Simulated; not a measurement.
# TiC (model cell, started as layered BN type): relaxing the cell for a phonon run

Task: relax TiC (model cell, started as layered BN type) tightly.

Main program and level: unnamed code; DFT PBE, scalar-relativistic, plane waves, PAW.

The structure was built from a prototype and need not be the compound's stable phase.

## (1) Set-up

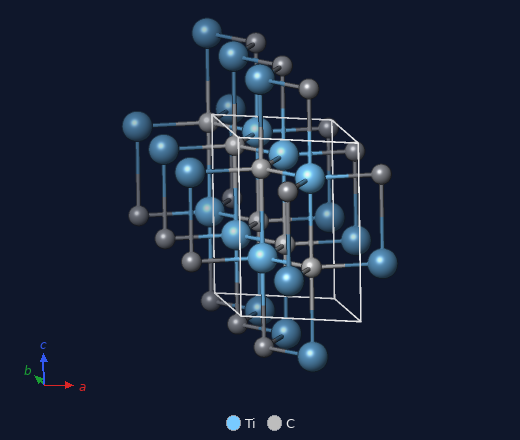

Start, viewed slightly off an axis; titanium blue, carbon light grey. 1×3×1 cells are drawn. Some periodic images of atoms are drawn too.

## (2) Probe on a coarse mesh

First a cheap look: the gap decides the mesh and the occupations, the pressure tells how far the cell has to move.

The input, input.yaml:

```yaml
crystal:
  lattice:
    - [3.35429, 0.0, 0.0]
    - [-1.67714, 2.9049, 0.0]
    - [0.0, 0.0, 4.8415]
  atoms:
    - { symbol: Ti, position: [0.333333, 0.666667, 0.25] }
    - { symbol: Ti, position: [0.666667, 0.333333, 0.75] }
    - { symbol: C, position: [0.666667, 0.333333, 0.25] }
    - { symbol: C, position: [0.333333, 0.666667, 0.75] }
kpoints:
  mp_grid: { grid: [6, 6, 4] }
hamiltonian:
  xc: pbe
scf:
  occupations: { method: gaussian, width: 0.1 }
output:
  forces: true
  stress: true
  eigenvalues: true
```

Started as:

```bash
dft run input.yaml --threads 4 --pin off --max-ram 7168MiB --backend cpu --events-out ev --progress --plain --runs-dir out
```

Numbers of over 12 decimals in the logs are rounded to 6 here.

Output:

```text
[...]
--- Band table (eV; the first three rows and the last of 21) ---
  k-point 0: bands = [... 12 lower, 9.0482, 9.0918, 9.0918, 13.0642, 13.2742, 13.2742, 13.7326, 14.9294]
  k-point 1: bands = [... 12 lower, 8.9911, 9.0297, 9.0297, 10.8920, 13.6400, 13.6400, 14.8341, 14.8341]
  k-point 2: bands = [... 12 lower, 8.9537, 8.9537, 9.1676, 9.1676, 14.3675, 14.3675, 14.3675, 14.3675]
  k-point 20: bands = [... 12 lower, 9.8974, 9.8974, 10.4448, 10.4448, 13.0299, 13.0299, 14.3096, 14.3096]
[key lines of the parts left out:]
SCF converged after 6 iterations
Free energy (F): -5502.269897 eV
Fermi energy:    11.823641 eV
P = ⅓ Tr σ = 14.2232 GPa (142.232 kbar)
```

Elapsed: 0.29 s, on 4 threads of Intel Xeon 6975P-C (Granite Rapids), shared host; peak memory 0.34 GiB; 0.72 s of CPU time.

This step gave:

* pressure: 14.22 GPa
* volume per atom: 11.79 Å³
* gap on the k-mesh: 0 eV

The coarse mesh shows no gap and a pressure of 14.2 GPa.

## (3) Coarse relaxation

A rough relaxation comes first, because large forces or stress need no tight tolerances yet.

Changes to input.yaml since step 2:

```diff
@@ -11,3 +11,3 @@
 kpoints:
-  mp_grid: { grid: [6, 6, 4] }
+  mp_grid: { grid: [9, 9, 4] }
 hamiltonian:
@@ -20 +20,6 @@
   eigenvalues: true
+relax:
+  adjacent_minimum: "off"
+  f_tol: 0.05
+  max_steps: 80
+  cell: { stress_tol: 0.5 }
```

Output:

```text
[...]
Crystal: 4 atoms, lattice volume = 47.175 Å³
Basis set: ecut = 420 eV, 917 PW (Γ), exchange–correlation on 48×48×72 points (8 copies of the dense FFT grid, shifted against one another)
Bands: 20, of which v1, the nominal top of the filled ones, is band 16 counted from 1 (15 counted from 0)
Symmetry: 24 space group operations
[...]
cell:  # Å, volume = 48.5059 Å³
    - [3.612859, -3.109279915492363e-6, 0.0]
    - [-1.806427, 3.128829, 0.0]
    - [0.0, 0.0, 4.291033]
  atoms:
    - { symbol: Ti, position: [0.333333, 0.666667, 0.25] }
    - { symbol: Ti, position: [0.666667, 0.333333, 0.750000] }
    - { symbol: C, position: [0.666667, 0.333333, 0.25] }
    - { symbol: C, position: [0.333333, 0.666667, 0.750000] }
[key lines of the parts left out:]
SCF converged after 6 iterations
Free energy (F): -5503.549638 eV
Fermi energy:    11.436414 eV
P = ⅓ Tr σ = 0.0177 GPa (0.177 kbar)
```

Run time: 3.1 s. Hardware: 4 threads; peak memory 0.39 GiB; 10 s of CPU time.

Relaxation path:

```
step  energy less that of the first step (eV)  largest force component (eV/Å)  pressure (GPa)  volume (Å³)
   1                                   0.0000                          0.0000           13.92        47.17
   2                                  -0.7605                          0.0000            6.74        47.31
   3                                  -1.1537                          0.0000            6.01        46.94
   4                                  -1.2419                          0.0000            0.80        48.23
   5                                  -1.2417                          0.0000           -0.54        48.53
   6                                  -1.2422                          0.0000            0.00        48.41
  7*                                  -1.2552                          0.0000            0.35        48.41
   8                                  -1.2552                          0.0000            0.02        48.51
  9*                                  -1.2554                          0.0000            0.02        48.51
```

Relaxation steps marked * repeat the geometry before them on a plane-wave basis chosen anew for their cell, so energy and pressure can jump there.

Forces are held to the 24 operations that the run works with; a distortion that breaks them can't arise in this run.

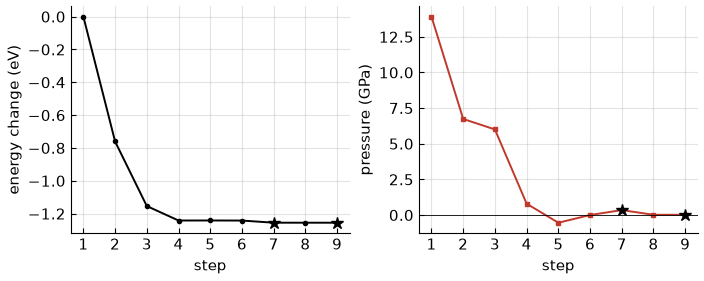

Energy and pressure along the relaxation. Stars mark steps on a basis chosen anew.

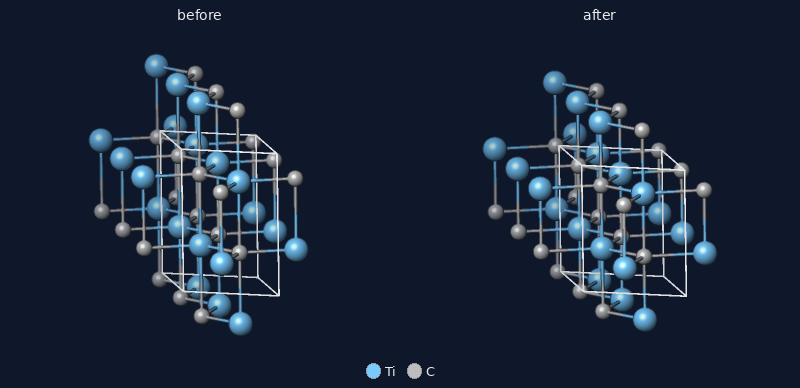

The structure before and after the relaxation, drawn at the same scale.

```csv
"conventional cell, symmetrised",before,after,change
a (Å),3.354,3.613,+7.7 %
b (Å),3.354,3.613,+7.7 %
c (Å),4.841,4.291,-11.4 %
volume (Å³/atom),11.79,12.13,+2.8 %
```

The relaxed structure:

```cif
data_structure
_symmetry_space_group_name_H-M 'P 1'
_symmetry_Int_Tables_number 1
_cell_length_a 3.6129
_cell_length_b 3.6129
_cell_length_c 4.2910
_cell_angle_alpha 90.000
_cell_angle_beta 90.000
_cell_angle_gamma 120.000
_cell_volume 48.51
loop_
_atom_site_label
_atom_site_type_symbol
_atom_site_fract_x
_atom_site_fract_y
_atom_site_fract_z
_atom_site_occupancy
Ti1 Ti 0.33333 0.66667 0.25000 1
Ti2 Ti 0.66667 0.33333 0.75000 1
C3 C 0.66667 0.33333 0.25000 1
C4 C 0.33333 0.66667 0.75000 1
```

Numbers from this step:

* pressure: 0.01773 GPa
* volume per atom: 12.13 Å³

In this step the volume went from 11.79 to 12.13 Å³/atom.

## (4) Bringing the structure to rest

Harmonic phonons are second derivatives at a point where the forces vanish, and they are wanted at zero stress, so atoms and cell are relaxed first.

The input, input.yaml:

```yaml
crystal:
  lattice:
    - [3.6128591094, -3.1093e-06, 0.0]
    - [-1.806426862, 3.1288293237, 0.0]
    - [0.0, 0.0, 4.2910334053]
  atoms:
    - { symbol: Ti, position: [0.3333333333, 0.6666666667, 0.25] }
    - { symbol: Ti, position: [0.6666666667, 0.3333333333, 0.75] }
    - { symbol: C, position: [0.6666666667, 0.3333333333, 0.25] }
    - { symbol: C, position: [0.3333333333, 0.6666666667, 0.75] }
kpoints:
  mp_grid: { grid: [15, 15, 10] }
hamiltonian:
  xc: pbe
scf:
  occupations: { method: gaussian, width: 0.1 }
output:
  forces: true
  stress: true
  eigenvalues: true
  write_density: true
  write_potential: true
  elf: true
  volumetric_format: npy
relax:
  adjacent_minimum: "off"
  f_tol: 0.005
  max_steps: 80
  cell: { stress_tol: 0.05 }
```

Output:

```text
[...]
Crystal: 4 atoms, lattice volume = 48.506 Å³
Basis set: ecut = 420 eV, 939 PW (Γ), exchange–correlation on 50×50×60 points (8 copies of the dense FFT grid, shifted against one another)
Bands: 20, of which v1, the nominal top of the filled ones, is band 16 counted from 1 (15 counted from 0)
[... 1 set-up line as in the run before ...]
[...]
k-points: 162 of 2250
[...]
SCF iter   1: F=—  HF=-5503.569324 eV  |F-HF|=—  |Δ(HF+E_count)|=         —  Δρ=6.94e-3  dr2=1.39e-2  ethr=1.77e-3  ⟨swp⟩=4.0  Hψ=12735  notcnv=0
[...]
SCF iter   6: F=-5503.563819 eV  HF=-5503.563819 eV  |F-HF|=4.90e-8  |Δ(HF+E_count)|=   4.76e-9  Δρ=1.47e-5  dr2=9.49e-8  ethr=3.13e-10  ⟨swp⟩=6.7  Hψ=19615  notcnv=0
SCF 1 converged in 6 iterations: F = -5503.563819 eV  dr2 = 9.49e-8
[...]
relax step   1: F+E_penalty+E_count = -5503.56381914 eV  Δ(F+E_penalty+E_count) = +0.000e0 eV  max|allowed force component| = 2.059e-16 eV/Å  Δτ_max = 0.0000 Å  P = -0.022 GPa  Ω = 48.506 Å³  (6 SCF iters, dr2 threshold 1.00e-7 eV, accepted)
Crystal: 4 atoms, lattice volume = 48.504 Å³
[...]
SCF iter   6: F=-5503.563888 eV  HF=-5503.563888 eV  |F-HF|=1.12e-10  |Δ(HF+E_count)|=  6.14e-10  Δρ=6.82e-7  dr2=1.80e-10  ethr=1.21e-11  ⟨swp⟩=4.6  Hψ=16222  notcnv=0
SCF 2 converged in 6 iterations: F = -5503.563888 eV  dr2 = 1.80e-10
relax step   2: F+E_penalty+E_count = -5503.56388777 eV  Δ(F+E_penalty+E_count) = -6.863e-5 eV  max|allowed force component| = 1.226e-16 eV/Å  Δτ_max = 0.0000 Å  P = +0.009 GPa  Ω = 48.504 Å³  energy of the carried Pulay correction = +2.216e-6 eV  (6 SCF iters, dr2 threshold 3.95e-7 eV, accepted)
Crystal: 4 atoms, lattice volume = 48.517 Å³
[...]
SCF iter   6: F=-5503.563891 eV  HF=-5503.563891 eV  |F-HF|=3.27e-11  |Δ(HF+E_count)|=  1.47e-10  Δρ=4.26e-7  dr2=1.04e-10  ethr=4.05e-12  ⟨swp⟩=4.7  Hψ=15688  notcnv=0
SCF 3 converged in 6 iterations: F = -5503.563891 eV  dr2 = 1.04e-10
relax step   3: F+E_penalty+E_count = -5503.56389064 eV  Δ(F+E_penalty+E_count) = -2.872e-6 eV  max|allowed force component| = 4.962e-17 eV/Å  Δτ_max = 0.0000 Å  P = -0.018 GPa  Ω = 48.517 Å³  energy of the carried Pulay correction = -1.462e-5 eV  (6 SCF iters, dr2 threshold 7.09e-8 eV, accepted)
[...]
SCF iter   8: F=-5503.563914 eV  HF=-5503.563914 eV  |F-HF|=9.09e-13  |Δ(HF+E_count)|=  9.09e-13  Δρ=3.27e-9  dr2=1.29e-15  ethr=1.00e-12  ⟨swp⟩=2.3  Hψ=8980  notcnv=0
SCF 4 converged in 8 iterations: F = -5503.563914 eV  dr2 = 1.29e-15
relax step   4: F+E_penalty+E_count = -5503.56391361 eV  Δ(F+E_penalty+E_count) = -2.297e-5 eV  max|allowed force component| = 9.714e-17 eV/Å  Δτ_max = 0.0000 Å  P = -0.018 GPa  Ω = 48.517 Å³  stress off target by 1.78e-2 GPa  SCF on the basis re-selected at this cell (its energy is not comparable with the rows above)  (8 SCF iters)
[...]
SCF converged after 8 iterations
Free energy (F): -5503.563914 eV
[...]
Internal energy: -5503.561737 eV  (E = F + TS)
E sigma→0 (E₀):  -5503.562825 eV
Entropy (-TS):   -0.002177 eV (-0.544 meV/atom)
Fermi energy:    11.538511 eV
[...]
--- Stress (GPa, compression-positive) ---
       -0.017407      -0.000000       0.000000
       -0.000000      -0.017407       0.000000
        0.000000       0.000000      -0.017816
  P = ⅓ Tr σ = -0.0175 GPa (-0.175 kbar)
--- Band table (eV; the first three rows and the last of 162) ---
  k-point 0: bands = [... 12 lower, 9.0716, 9.0716, 9.1150, 12.3060, 12.3060, 13.3578, 13.6002, 14.5206]
  k-point 1: bands = [... 12 lower, 8.9724, 9.0131, 9.0131, 12.3679, 12.4432, 12.4432, 14.4025, 14.5571]
  k-point 2: bands = [... 12 lower, 8.8325, 8.8762, 8.8762, 11.2245, 12.8056, 12.8056, 14.6294, 14.6294]
  k-point 161: bands = [... 12 lower, 9.0050, 9.0050, 9.8756, 9.8756, 12.4792, 12.4792, 14.8489, 14.8489]
--- Relaxed structure (3 steps of the walk, 3 accepted, 1 SCFs on fresh bases) ---
[...]
cell:  # Å, volume = 48.5166 Å³
    - [3.614986, -3.111111233493102e-6, 0]
    - [-1.807490, 3.130671, 0]
    - [0, 0, 4.286935]
  atoms:
    - { symbol: Ti, position: [0.333333, 0.666667, 0.250000] }
    - { symbol: Ti, position: [0.666667, 0.333333, 0.750000] }
    - { symbol: C, position: [0.666667, 0.333333, 0.250000] }
    - { symbol: C, position: [0.333333, 0.666667, 0.750000] }
```

Wall time 5 s (4 threads); peak memory 0.49 GiB.

Little changed from the start: no atom moved by 0.005 Å and no cell edge by 0.1 %.

This step gave:

- pressure: -0.01754 GPa

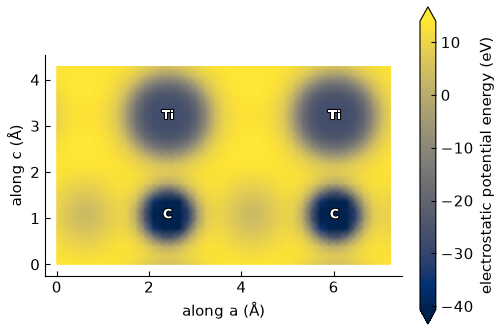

Electrostatic potential energy in the ac plane at fractional y = 0.333, with atoms of Ti and C within 0.2 Å of it. With pseudopotentials it is smooth inside the atoms' cores, unlike the true potential.

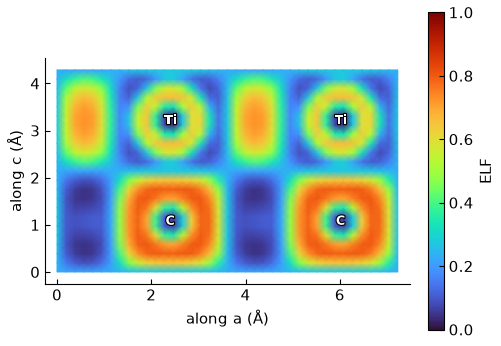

ELF in the ac plane at fractional y = 0.333, with atoms of Ti and C within 0.2 Å of it. It is the smooth field of the valence electrons, not physical close to the nuclei.

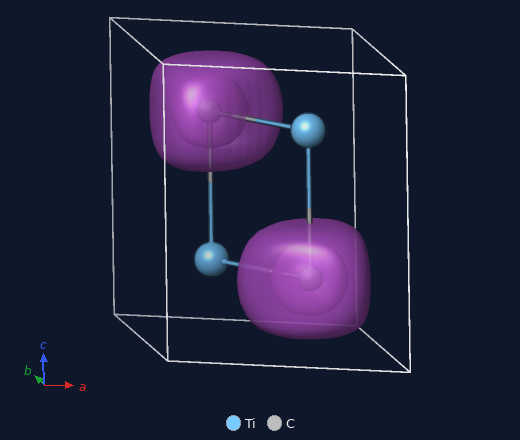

Surface of ELF = 0.73.

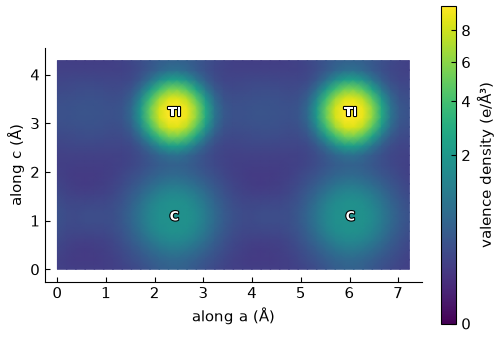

Valence density in the ac plane at fractional y = 0.333, with atoms of Ti and C within 0.2 Å of it. It is the smooth field of the valence electrons, not physical close to the nuclei. The colour scale is stretched toward low values.

In this step the volume went from 12.13 to 12.13 Å³/atom.

## (5) Relaxing to small forces for the phonons

Phonons need a cell at rest on their own settings, so the relaxation is repeated with tight tolerances on forces and stress, using the mesh and the filling of the phonon run that follows.

The input, input.yaml:

```yaml
crystal:
  lattice:
    - [3.6149856858, -3.1111e-06, 0.0]
    - [-1.8074901486, 3.1306709938, 0.0]
    - [0.0, 0.0, 4.2869351296]
  atoms:
    - { symbol: Ti, position: [0.3333333333, 0.6666666667, 0.25] }
    - { symbol: Ti, position: [0.6666666667, 0.3333333333, 0.75] }
    - { symbol: C, position: [0.6666666667, 0.3333333333, 0.25] }
    - { symbol: C, position: [0.3333333333, 0.6666666667, 0.75] }
kpoints:
  mp_grid: { grid: [15, 15, 12] }
hamiltonian:
  xc: pbe
scf:
  occupations: { method: methfessel_paxton, width: 0.2 }
output:
  forces: true
  stress: true
  eigenvalues: true
relax:
  adjacent_minimum: "off"
  f_tol: 0.001
  max_steps: 60
  cell: { stress_tol: 0.01 }
```

Output:

```text
[...]
Crystal: 4 atoms, lattice volume = 48.517 Å³
Basis set: ecut = 420 eV, 939 PW (Γ), exchange–correlation on 50×50×60 points (8 copies of the dense FFT grid, shifted against one another)
Bands: 20, of which v1, the nominal top of the filled ones, is band 16 counted from 1 (15 counted from 0)
[... 1 set-up line as in the run before ...]
[...]
k-points: 189 of 2700
[...]
--- Relaxed structure (2 steps of the walk, 2 accepted, 1 SCFs on fresh bases) ---
[...]
cell:  # Å, volume = 48.5135 Å³
    - [3.614882, -3.111015747701736e-6, 0.0]
    - [-1.807438, 3.130581, 0.0]
    - [0.0, 0.0, 4.286903]
  atoms:
    - { symbol: Ti, position: [0.333333, 0.666667, 0.250000] }
    - { symbol: Ti, position: [0.666667, 0.333333, 0.750000] }
    - { symbol: C, position: [0.666667, 0.333333, 0.250000] }
    - { symbol: C, position: [0.333333, 0.666667, 0.750000] }
[key lines of the parts left out:]
SCF converged after 7 iterations
Free energy (F): -5503.561903 eV
Fermi energy:    11.558017 eV
P = ⅓ Tr σ = -0.0027 GPa (-0.027 kbar)
```

The job ended after 3.9 s (4 threads; peak memory 0.5 GiB; 14 s of CPU time).

Little changed from the start: no atom moved by 0.005 Å and no cell edge by 0.1 %.

Numbers from this step:

```yaml
pressure: -0.002738 GPa
```

The forces vanish by symmetry and the pressure is -0.003 GPa, within the tolerances set. The cell now holds 12.13 Å³/atom.

## (6) Summary of results

```yaml
space_group_after_relaxation_within_0p01_a: P6_3/mmc
lattice_constant_a: 3.615 Å
lattice_constant_b: 3.615 Å
lattice_constant_c: 4.287 Å
volume_per_atom: 12.1 Å³
```

In words: The forces vanish by symmetry and the pressure is -0.003 GPa, within the tolerances set. The cell now holds 12.13 Å³/atom. The relaxation keeps the symmetry of its start, so it says nothing on stability against lower symmetry. The starting cell was built on a prototype and not taken from a measurement, so the phase need not exist.

[Logs are printed without paths, hosts, clocks, repeated set-up lines and the standing remarks that a program may print on its own settings, such as how far it seeks lower states.]

[Hosts, paths, dates, database ids (printed as entryN), source tags and the programs' standing remarks are cut or masked in the printed files.]
